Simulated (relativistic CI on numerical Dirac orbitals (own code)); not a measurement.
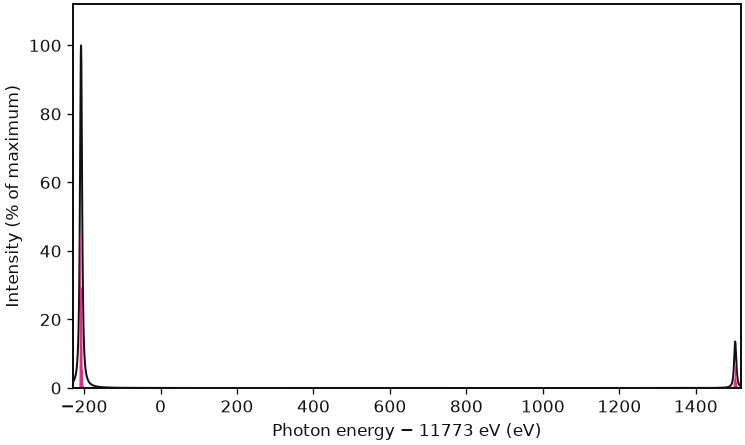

L₂,₃ X-ray absorption of Pt V (Pt⁴⁺), [Xe] 4f¹⁴ 5d⁶, in a field of Td symmetry with 10Dq = −27,550 cm⁻¹. Sticks are the strongest transitions, on a scale of their own. Multiplet model: relativistic Dirac–Coulomb–Breit theory, one configuration a step, Slater integrals scaled by 0.9, 300 K, Voigt broadening (Lorentzian 5 eV, Gaussian 1 eV full widths), computed with a radial Dirac CI code.

**What does the spectrum show?**

The main maxima lie at 11565.2 eV (100) and 13276.0 eV (14), heights in % of the largest; the centroid is at 11773.0 eV. The lower edge holds 0.88 of the intensity (branching ratio, edges parted at 12425 eV), and the core spin-orbit splitting of the orbitals is 1750 eV. The ground state has S = 1.20.

Note: free-ion energies, so absolute edge positions are off by a few eV from solids.
